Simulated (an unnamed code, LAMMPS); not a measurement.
# Charge trapping in a frame of K+ triflate in vinylene carbonate and dimethyl carbonate and a fluorinated ether (TTE) from 300 K (149 atoms), part 3 of 4

Aim: add and remove one electron in a frame of K+ triflate in vinylene carbonate and dimethyl carbonate and a fluorinated ether (TTE) from 300 K (149 atoms), with atoms held and relaxed, and read trapping energy and localisation.

unnamed code; Kohn-Sham DFT, PBE+D3(BJ), PAW (set soft_2), plane waves.

The cell: 35 F, 42 C, 28 O, 42 H, 1 S and 1 K. The network of contacts between molecules at the start is that of the classical potential that made the cell. Sampling is at Γ alone, for a cell whose shortest periodic width is 13 Å. The liquid is relaxed first.

So far. Step 2 (Single point at the start): The r.m.s. force at the start is 1.1 eV/Å. Step 3 (Relaxation): The relaxation converged after 40 steps, 9.49 eV below its start, with a largest force component of 0.052 eV/Å.

## Step 5: An extra electron, atoms held

The electron count changes by one with the atoms held: a vertical process, on a uniform background, with spin and a narrow Fermi–Dirac smearing. Its energy against the neutral cell hangs on the program's zero of potential.

input.yaml

```yaml
crystal:
  lattice:
    - [12.60533, 0.0, 0.0]
    - [0.0, 12.60533, 0.0]
    - [0.0, 0.0, 12.60533]
  atoms:
    [... the 149 atom lines of step 4 ...]
total_charge: -1
kpoints:
  mp_grid: { grid: [1, 1, 1] }
hamiltonian:
  xc: pbe
  dispersion: d3bj
scf:
  occupations: { method: fermi_dirac, width: 0.01 }
  lower_state_search: "off"
output:
  forces: true
  stress: true
  populations: true
  dos:
    method: { smearing: { sigma: 0.15 } }
    de: 0.1
    projected: { site_lists: { C: [C], F: [F], H: [H], K: [K], O: [O] } }
  eigenvalues: true
  write_density: true
  write_potential: true
  volumetric_format: npy
magnetization:
  spin_polarized: true
  initial_magnetization: 1
```

Run with:

```sh
> dft run input.yaml --threads 4 --pin off --max-ram 8192MiB --backend cpu --events-out ev --progress --plain --runs-dir out
```

Numbers of over 12 decimals in the logs are rounded to 6 here.

Log:

```text
[...]
Crystal: 149 atoms, lattice volume = 2002.916 Å³
Basis set: ecut = 420 eV, 39127 PW (Γ), exchange–correlation on 180×180×180 points (8 copies of the dense FFT grid, shifted against one another)
Bands: 469, of which v1, the nominal top of the filled ones, is band 320 counted from 1 (319 counted from 0)
Symmetry: 1 space group operations
[...]
k-points: 1
[... 13 lines on functional and potentials left out ...]
Starting moments: Σ|m| = 1 μB on 149 of 149 sites
[...]
SCF iter   1: F=—  HF=-57908.473514 eV  |F-HF|=—  |Δ(HF+E_count)|=         —  Δρ=6.27e-2 (↑6.27e-2 ↓6.19e-2)  dr2=3.12e2  dr2_m=1.93e-1  M=1.000 μB ∫|m|=1.054 μB  β_m=1.00  ethr=3.10e-3  ⟨swp⟩=5.0  Hψ=3832  notcnv=0  defer=214
[...]
spin=Collinear: Resta preconditioning applied to the charge; magnetization (m = ρ↑ − ρ↓) channel mixes plain (no charge-response kernel on spin).
SCF iter   2: F=—  HF=-57834.452658 eV  |F-HF|=—  |Δ(HF+E_count)|=         —  Δρ=3.54e-2 (↑3.54e-2 ↓3.53e-2)  dr2=9.96e1  dr2_m=1.23e-1  M=0.271 μB ∫|m|=0.449 μB  β_m=0.30  ethr=3.10e-3  ⟨swp⟩=3.0  Hψ=1738  notcnv=0  defer=285
[...]
SCF iter   8: F=—  HF=-57796.408269 eV  |F-HF|=—  |Δ(HF+E_count)|=   8.14e-2  Δρ=2.09e-3 (↑2.09e-3 ↓9.51e-4)  dr2=2.09e-1  dr2_m=2.01e-2  M=0.036 μB ∫|m|=0.145 μB  β_m=0.30  ethr=8.48e-5  ⟨swp⟩=7.5  Hψ=1251  notcnv=0  defer=275
[...]
spin-set hold released at iteration 8 (site moments contracting): the magnetisation degrees of freedom join the quasi-Newton model from the next iteration; the mixer history was flushed
SCF iter   9: F=—  HF=-57796.558176 eV  |F-HF|=—  |Δ(HF+E_count)|=   1.50e-1  Δρ=3.77e-3 (↑3.77e-3 ↓9.46e-4)  dr2=1.50e0  dr2_m=5.13e-2  M=0.999 μB ∫|m|=1.036 μB  β_m=0.14  ethr=3.27e-5  ⟨swp⟩=6.5  Hψ=1445  notcnv=0  defer=271  recentre
SCF iter  10: F=—  HF=-57796.399244 eV  |F-HF|=—  |Δ(HF+E_count)|=   1.59e-1  Δρ=1.31e-3 (↑1.31e-3 ↓7.61e-4)  dr2=5.34e-2  dr2_m=7.97e-3  M=0.206 μB ∫|m|=0.269 μB  β_m=0.17  ethr=3.27e-5  ⟨swp⟩=11.0  Hψ=1265  notcnv=0  defer=272
[...]
SCF iter  24: F=-57796.403096 eV  HF=-57796.403096 eV  |F-HF|=9.34e-9  |Δ(HF+E_count)|=   4.99e-9  Δρ=4.90e-7 (↑4.90e-7 ↓2.51e-7)  dr2=1.26e-8  dr2_m=1.92e-9  M=0.323 μB ∫|m|=0.354 μB  β_m=0.36  ethr=8.71e-12  ⟨swp⟩=5.0  Hψ=4530  notcnv=0
SCF iter  25: F=-57796.403096 eV  HF=-57796.403096 eV  |F-HF|=3.76e-9  |Δ(HF+E_count)|=  9.24e-10  Δρ=2.82e-7 (↑2.82e-7 ↓1.41e-7)  dr2=4.90e-9  dr2_m=5.84e-10  M=0.323 μB ∫|m|=0.354 μB  ethr=1.98e-12  ⟨swp⟩=5.0  Hψ=4157  notcnv=0
SCF 1 converged in 25 iterations: F = -57796.403096 eV  dr2 = 4.90e-9
[...]
SCF converged after 25 iterations
Magnetization: 0.3233 μB (319.6616 up, 319.3384 down)
Absolute magnetization: 0.3546 μB (∫|ρ↑−ρ↓|, with the PAW one-centre terms)
[...]
Per-site moments (μB) at R_I (Å): [(3.189003043970385e-5, 0.564536), (1.2102635710038098e-5, 0.453957), (6.918901248998875e-6, 0.563426), (1.1898539145760658e-5, 0.558803), (4.2918320132389495e-5, 0.570159), [...]
Free energy (F): -57796.403096 eV
[...]
Internal energy: -57796.384156 eV  (E = F + TS)
E sigma→0 (E₀):  -57796.393626 eV
Entropy (-TS):   -0.018940 eV (-0.127 meV/atom)
Fermi energy:    4.479546 eV
[...]
Σ components = -57796.403096   (vs F -57796.403096, Δ=0.00e0)
--- Forces (eV/Å), atoms counted from 1 ---
  atom   1  F     -0.01084077    -0.01729204    -0.00471200
  atom   2  C     -0.01429627    -0.00941001    -0.01372840
  atom   3  F     -0.00557332     0.03126052    -0.00577552
  atom   4  C      0.04378841     0.00487455    -0.03044906
[...]
atom 149  K     -0.00862173    -0.03961631    -0.00788375
  max |Σ_I F_I| component: 4.10e-5 eV/Å
--- Stress (GPa, compression-positive) ---
       -0.020372      -0.032534       0.092400
       -0.032534      -0.056944      -0.037996
        0.092400      -0.037997      -0.113269
  P = ⅓ Tr σ = -0.0635 GPa (-0.635 kbar)
--- Band table (eV) ---
[...]
--- Löwdin populations: 149 sites ---
  site symbol       q [e]    m [muB]
     0      F      7.2483     0.0000
     1      C      3.5281     0.0001
     2      F      7.2439     0.0000
[...]
148      K      8.2464     0.0011
  spilling = 0.011936 (of n_electrons = 639.000000)
```

The job ended after 51 s (4 threads of AMD EPYC 9R45, shared host; peak memory 5 GiB; 3.3 min of CPU time).

An extra electron, atoms held: the energy stands 4.43 eV above that of the reference, with a moment of 0.32 μB. An odd electron should give 1 μB; this run ended with the carrier shared between both spins.

The levels nearest the highest filled one (over half full), pooled over k-points and spins:

| level less the highest filled one (eV) | occupation |
| --- | --- |
| -0.161 | 1 |
| -0.0892 | 1 |
| -0.0816 | 1 |
| 0 | 1 |
| 4.73 | 0.389 |
| 4.73 | 0.338 |
| 4.74 | 0.272 |
| 4.85 | 0 |

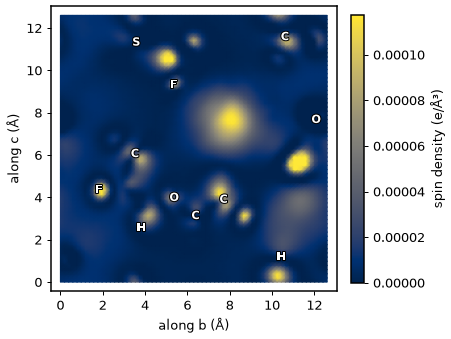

Spin density in the bc plane at fractional x = 0.368, with atoms of C and O and F and H and S within 0.2 Å of it. The map starts off the cell's origin, so that atoms lie inside it.

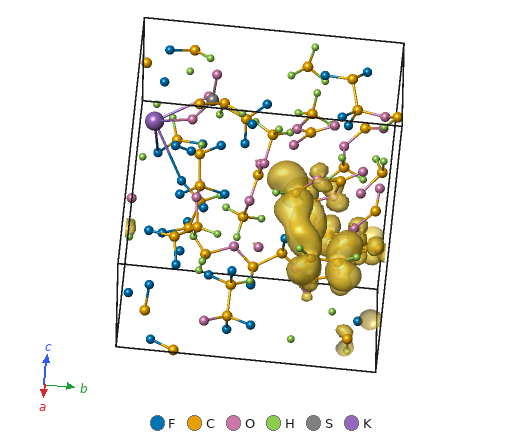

Surface of spin density = 0.0019 e/Å³, which holds about 70 % of the integral of its size. Bonds to atoms that aren't drawn are left out.

## Step 6: An extra electron, atoms relaxed

The atoms now respond to the charge; the energy gained comes from screening by the atoms, from trapping if the charge localises, and from any strain left in the reference.

input.yaml, the sections that differ from step 5:

```yaml
output:
  forces: true
relax:
  f_tol: 0.05
  max_steps: 90
# crystal, total_charge, kpoints, hamiltonian, scf, magnetization: as in step 5
```

Log:

```text
[...]
Crystal: 149 atoms, lattice volume = 2002.916 Å³
Basis set: ecut = 420 eV, 39127 PW (Γ), exchange–correlation on 180×180×180 points (8 copies of the dense FFT grid, shifted against one another)
Bands: 469, of which v1, the nominal top of the filled ones, is band 320 counted from 1 (319 counted from 0)
Symmetry: 1 space group operations
[...]
k-points: 1
[...]
Starting moments: Σ|m| = 1 μB on 149 of 149 sites
[...]
SCF iter   1: F=—  HF=-57908.473515 eV  |F-HF|=—  |Δ(HF+E_count)|=         —  Δρ=6.27e-2 (↑6.27e-2 ↓6.19e-2)  dr2=3.12e2  dr2_m=1.93e-1  M=1.000 μB ∫|m|=1.054 μB  β_m=1.00  ethr=3.10e-3  ⟨swp⟩=5.0  Hψ=3832  notcnv=0  defer=214
[...]
SCF iter   2: F=—  HF=-57834.452656 eV  |F-HF|=—  |Δ(HF+E_count)|=         —  Δρ=3.54e-2 (↑3.54e-2 ↓3.53e-2)  dr2=9.96e1  dr2_m=1.23e-1  M=0.271 μB ∫|m|=0.449 μB  β_m=0.30  ethr=3.10e-3  ⟨swp⟩=3.0  Hψ=1738  notcnv=0  defer=285
[...]
SCF iter   8: F=—  HF=-57796.408241 eV  |F-HF|=—  |Δ(HF+E_count)|=   8.14e-2  Δρ=2.09e-3 (↑2.09e-3 ↓9.51e-4)  dr2=2.09e-1  dr2_m=2.01e-2  M=0.036 μB ∫|m|=0.145 μB  β_m=0.30  ethr=8.48e-5  ⟨swp⟩=7.5  Hψ=1251  notcnv=0  defer=275
[...]
SCF iter  10: F=—  HF=-57796.399233 eV  |F-HF|=—  |Δ(HF+E_count)|=   1.59e-1  Δρ=1.31e-3 (↑1.31e-3 ↓7.61e-4)  dr2=5.34e-2  dr2_m=7.97e-3  M=0.206 μB ∫|m|=0.269 μB  β_m=0.17  ethr=3.27e-5  ⟨swp⟩=11.0  Hψ=1265  notcnv=0  defer=272
[...]
SCF iter  18: F=-57796.403089 eV  HF=-57796.403093 eV  |F-HF|=3.34e-6  |Δ(HF+E_count)|=   3.33e-6  Δρ=1.59e-5 (↑1.59e-5 ↓1.10e-5)  dr2=7.19e-6  dr2_m=2.59e-6  M=0.324 μB ∫|m|=0.356 μB  β_m=0.34  ethr=9.78e-9  ⟨swp⟩=2.0  Hψ=2294  notcnv=0
SCF iter  19: F=-57796.403095 eV  HF=-57796.403095 eV  |F-HF|=7.28e-9  |Δ(HF+E_count)|=   2.41e-6  Δρ=5.27e-6 (↑4.42e-6 ↓5.27e-6)  dr2=5.31e-7  dr2_m=2.86e-7  M=0.323 μB ∫|m|=0.354 μB  ethr=1.12e-9  ⟨swp⟩=1.0  Hψ=2402  notcnv=0
SCF 1 converged in 19 iterations: F = -57796.403095 eV  dr2 = 5.31e-7
[...]
relax step   1: F+E_penalty+E_count = -57796.40309518 eV  Δ(F+E_penalty+E_count) = +0.000e0 eV  max|allowed force component| = 5.146e-1 eV/Å  Δτ_max = 0.0000 Å  (19 SCF iters, dr2 threshold 6.25e-5 eV, accepted)
[... from here on, the SCF cycles and remarks between the steps are left out ...]
relax step   2: F+E_penalty+E_count = -57796.44186785 eV  Δ(F+E_penalty+E_count) = -3.877e-2 eV  max|allowed force component| = 3.374e-1 eV/Å  Δτ_max = 0.1183 Å  (16 SCF iters, dr2 threshold 1.65e-5 eV, accepted)
relax step   3: F+E_penalty+E_count = -57796.46766364 eV  Δ(F+E_penalty+E_count) = -2.580e-2 eV  max|allowed force component| = 1.191e-1 eV/Å  Δτ_max = 0.1852 Å  (16 SCF iters, dr2 threshold 7.12e-6 eV, accepted)
relax step   4: F+E_penalty+E_count = -57796.48048426 eV  Δ(F+E_penalty+E_count) = -1.282e-2 eV  max|allowed force component| = 1.042e-1 eV/Å  Δτ_max = 0.0740 Å  (17 SCF iters, accepted)
relax step   5: F+E_penalty+E_count = -57796.49192133 eV  Δ(F+E_penalty+E_count) = -1.144e-2 eV  max|allowed force component| = 1.701e-1 eV/Å  Δτ_max = 0.1653 Å  (19 SCF iters, accepted)
relax step   6: F+E_penalty+E_count = -57796.49710311 eV  Δ(F+E_penalty+E_count) = -5.182e-3 eV  max|allowed force component| = 1.358e-1 eV/Å  Δτ_max = 0.0948 Å  (15 SCF iters, dr2 threshold 2.21e-5 eV, accepted)
relax step   7: F+E_penalty+E_count = -57796.50151114 eV  Δ(F+E_penalty+E_count) = -4.408e-3 eV  max|allowed force component| = 7.679e-2 eV/Å  Δτ_max = 0.0569 Å  (10 SCF iters, dr2 threshold 1.18e-5 eV, accepted)
relax step   8: F+E_penalty+E_count = -57796.50419447 eV  Δ(F+E_penalty+E_count) = -2.683e-3 eV  max|allowed force component| = 4.771e-2 eV/Å  Δτ_max = 0.0526 Å  (13 SCF iters, accepted)
SCF converged after 13 iterations
Magnetization: 0.8423 μB (319.9211 up, 319.0789 down)
Absolute magnetization: 0.9245 μB (∫|ρ↑−ρ↓|, with the PAW one-centre terms)
[...]
Per-site moments (μB) at R_I (Å): [(0.000106039, 0.564264), (6.33352701012661e-5, 0.453712), (6.574292223995404e-5, 0.563286), (0.000243954, 0.558957), (0.000225354, 0.567688), [...]
Free energy (F): -57796.504194 eV
[...]
Internal energy: -57796.498315 eV  (E = F + TS)
E sigma→0 (E₀):  -57796.501255 eV
Entropy (-TS):   -0.005880 eV (-0.039 meV/atom)
Fermi energy:    4.389438 eV
[...]
Σ components = -57796.504194   (vs F -57796.504194, Δ=0.00e0)
--- Forces (eV/Å), atoms counted from 1 ---
  atom   1  F      0.00307279     0.00161471     0.00352193
  atom   2  C     -0.00041157    -0.00312191    -0.00449794
  atom   3  F      0.00013363    -0.00097841    -0.00027238
  atom   4  C     -0.00129732    -0.00379558     0.00029804
[...]
atom 149  K      0.00175718     0.00113221    -0.00239140
  max |Σ_I F_I| component: 5.32e-5 eV/Å
--- Relaxed structure (8 steps of the walk, 8 accepted, 0 SCFs on fresh bases) ---
  F+E_penalty+E_count = -57796.50419447 eV   max|allowed force component| = 4.771e-2 eV/Å
  atoms:
    - { symbol: F, position: [0.736012, 0.322507, 0.766611] }
    - { symbol: C, position: [0.686756, 0.246486, 0.706854] }
    - { symbol: F, position: [0.719820, 0.149417, 0.741783] }
    - { symbol: C, position: [0.718782, 0.260313, 0.589512] }
[...]
- { symbol: K, position: [0.277154, 0.072939, 0.673130] }
```

Run time: 3.3 min. Hardware: 4 threads; peak memory 4.9 GiB.

The relaxation converged after 8 steps, 0.101 eV below its start, with a largest force component of 0.048 eV/Å.

An extra electron, atoms relaxed: the energy stands 4.33 eV above that of the reference, with a moment of 0.84 μB.

## Step 7: An extra electron, levels at the relaxed geometry

A single point at the new geometry gives levels and spin density.

input.yaml

```yaml
crystal:
  lattice:
    - [12.60533, 0.0, 0.0]
    - [0.0, 12.60533, 0.0]
    - [0.0, 0.0, 12.60533]
  atoms:
    - { symbol: F, position: [0.73601, 0.32251, 0.76661] }
    - { symbol: C, position: [0.68676, 0.24649, 0.70685] }
    - { symbol: F, position: [0.71982, 0.14942, 0.74178] }
    - { symbol: C, position: [0.71878, 0.26031, 0.58951] }
    - { symbol: F, position: [0.68533, 0.35872, 0.55608] }
    - { symbol: F, position: [0.66241, 0.18842, 0.53015] }
    [... 137 atom lines left out ...]
    - { symbol: O, position: [0.2536, 0.27191, 0.79301] }
    - { symbol: C, position: [0.40065, 0.4191, 0.76636] }
    - { symbol: F, position: [0.38116, 0.42507, 0.6612] }
    - { symbol: F, position: [0.34263, 0.49445, 0.81549] }
    - { symbol: F, position: [0.50426, 0.44063, 0.78246] }
    - { symbol: K, position: [0.27715, 0.07294, 0.67313] }
total_charge: -1
kpoints:
  mp_grid: { grid: [1, 1, 1] }
hamiltonian:
  xc: pbe
  dispersion: d3bj
scf:
  occupations: { method: fermi_dirac, width: 0.01 }
  lower_state_search: "off"
output:
  forces: true
  stress: true
  populations: true
  dos:
    method: { smearing: { sigma: 0.15 } }
    de: 0.1
    projected: { site_lists: { C: [C], F: [F], H: [H], K: [K], O: [O] } }
  eigenvalues: true
  write_density: true
  write_potential: true
  volumetric_format: npy
magnetization:
  spin_polarized: true
  initial_magnetization: 1
```

Log:

```text
[...]
Crystal: 149 atoms, lattice volume = 2002.916 Å³
Basis set: ecut = 420 eV, 39127 PW (Γ), exchange–correlation on 180×180×180 points (8 copies of the dense FFT grid, shifted against one another)
Bands: 469, of which v1, the nominal top of the filled ones, is band 320 counted from 1 (319 counted from 0)
Symmetry: 1 space group operations
[...]
k-points: 1
[... 13 lines on functional and potentials left out ...]
Starting moments: Σ|m| = 1 μB on 149 of 149 sites
[...]
SCF iter   1: F=—  HF=-57907.572273 eV  |F-HF|=—  |Δ(HF+E_count)|=         —  Δρ=6.44e-2 (↑6.25e-2 ↓6.44e-2)  dr2=3.38e2  dr2_m=6.79e-1  M=1.000 μB ∫|m|=1.066 μB  β_m=1.00  ethr=3.10e-3  ⟨swp⟩=5.0  Hψ=3819  notcnv=0  defer=231
[...]
SCF iter   2: F=—  HF=-57832.396310 eV  |F-HF|=—  |Δ(HF+E_count)|=         —  Δρ=3.63e-2 (↑3.52e-2 ↓3.63e-2)  dr2=9.62e1  dr2_m=5.98e-1  M=0.013 μB ∫|m|=0.155 μB  β_m=0.30  ethr=3.10e-3  ⟨swp⟩=3.0  Hψ=1738  notcnv=0  defer=284
[...]
SCF iter  11: F=—  HF=-57796.501461 eV  |F-HF|=—  |Δ(HF+E_count)|=   6.09e-5  Δρ=4.82e-4 (↑4.82e-4 ↓4.23e-4)  dr2=2.47e-3  dr2_m=3.35e-3  M=0.847 μB ∫|m|=0.906 μB  β_m=0.30  ethr=1.94e-6  ⟨swp⟩=3.0  Hψ=1322  notcnv=0  defer=276
[...]
SCF iter  13: F=—  HF=-57796.503421 eV  |F-HF|=—  |Δ(HF+E_count)|=   2.79e-4  Δρ=6.82e-4 (↑6.82e-4 ↓3.32e-4)  dr2=2.35e-2  dr2_m=4.07e-3  M=0.911 μB ∫|m|=0.969 μB  β_m=0.05  ethr=3.87e-7  ⟨swp⟩=3.0  Hψ=1195  notcnv=0  defer=276
[...]
SCF iter  25: F=-57796.504181 eV  HF=-57796.504181 eV  |F-HF|=4.80e-10  |Δ(HF+E_count)|=   2.42e-9  Δρ=3.24e-7 (↑3.24e-7 ↓2.72e-7)  dr2=1.20e-9  dr2_m=1.45e-9  M=0.842 μB ∫|m|=0.924 μB  β_m=0.38  ethr=3.39e-12  ⟨swp⟩=5.0  Hψ=4416  notcnv=0
SCF iter  26: F=-57796.504181 eV  HF=-57796.504181 eV  |F-HF|=1.89e-10  |Δ(HF+E_count)|=   1.39e-9  Δρ=1.76e-7 (↑1.74e-7 ↓1.76e-7)  dr2=2.95e-10  dr2_m=5.01e-10  M=0.842 μB ∫|m|=0.924 μB  ethr=1.00e-12  ⟨swp⟩=5.0  Hψ=4444  notcnv=0
SCF 1 converged in 26 iterations: F = -57796.504181 eV  dr2 = 2.95e-10
[...]
SCF converged after 26 iterations
Magnetization: 0.8421 μB (319.9211 up, 319.0789 down)
Absolute magnetization: 0.9244 μB (∫|ρ↑−ρ↓|, with the PAW one-centre terms)
[...]
Per-site moments (μB) at R_I (Å): [(0.000106043, 0.564254), (6.329291390041389e-5, 0.453736), (6.575841624606217e-5, 0.563290), (0.000244151, 0.558970), (0.000225375, 0.567720), [...]
Free energy (F): -57796.504181 eV
[...]
Internal energy: -57796.498296 eV  (E = F + TS)
E sigma→0 (E₀):  -57796.501238 eV
Entropy (-TS):   -0.005885 eV (-0.039 meV/atom)
Fermi energy:    4.389511 eV
[...]
Σ components = -57796.504181   (vs F -57796.504181, Δ=0.00e0)
--- Forces (eV/Å), atoms counted from 1 ---
  atom   1  F      0.00363414     0.00185902     0.00323886
  atom   2  C     -0.00417593    -0.00423342    -0.00270196
  atom   3  F      0.00096451    -0.00121544    -0.00018461
  atom   4  C     -0.00009687    -0.00112398     0.00009976
[...]
atom 149  K      0.00183499     0.00106510    -0.00241807
  max |Σ_I F_I| component: 3.39e-5 eV/Å
--- Stress (GPa, compression-positive) ---
       -0.193295       0.016718       0.018597
        0.016718      -0.250149      -0.085087
        0.018597      -0.085088      -0.288328
  P = ⅓ Tr σ = -0.2439 GPa (-2.439 kbar)
--- Band table (eV) ---
[...]
--- Löwdin populations: 149 sites ---
  site symbol       q [e]    m [muB]
     0      F      7.2476     0.0000
     1      C      3.5283     0.0004
     2      F      7.2447     0.0001
[...]
148      K      8.2044     0.0164
  spilling = 0.011773 (of n_electrons = 639.000000)
```

Wall time 60 s (4 threads); peak memory 5 GiB; 3.9 min of CPU time.

An extra electron, levels at the relaxed geometry: the energy stands 4.33 eV above that of the reference, with a moment of 0.84 μB.

The levels nearest the highest filled one (over half full), pooled over k-points and spins:

| level less the highest filled one (eV) | occupation |
| --- | --- |
| -4.36 | 1 |
| -4.29 | 1 |
| -4.09 | 1 |
| 0 | 0.917 |
| 0.0486 | 0.079 |
| 0.0791 | 0.004 |
| 0.234 | 0 |
| 0.239 | 0 |

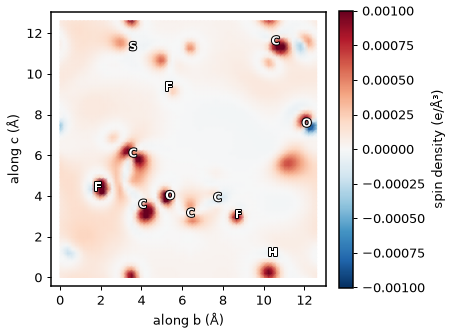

Spin density in the bc plane at fractional x = 0.367, with atoms of F and C and O and H and S within 0.2 Å of it. The map starts off the cell's origin, so that atoms lie inside it.

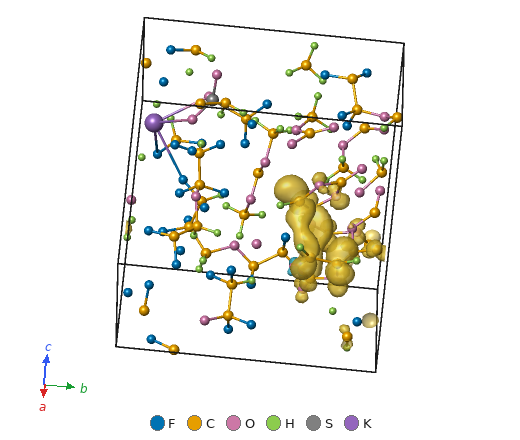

Surfaces of spin density = ±0.0089 e/Å³, which hold about 50 % of the integral of its size. The two colours are the two signs. Bonds to atoms that aren't drawn are left out.

(Part 3 of 4 ends here.)

[Logs are printed without paths, hosts, clocks, repeated set-up lines and the standing remarks that a program may print on its own settings, such as how far it seeks lower states.]

[Hosts, paths, dates, database ids (printed as entryN), source tags and the programs' standing remarks are cut or masked in the printed files.]
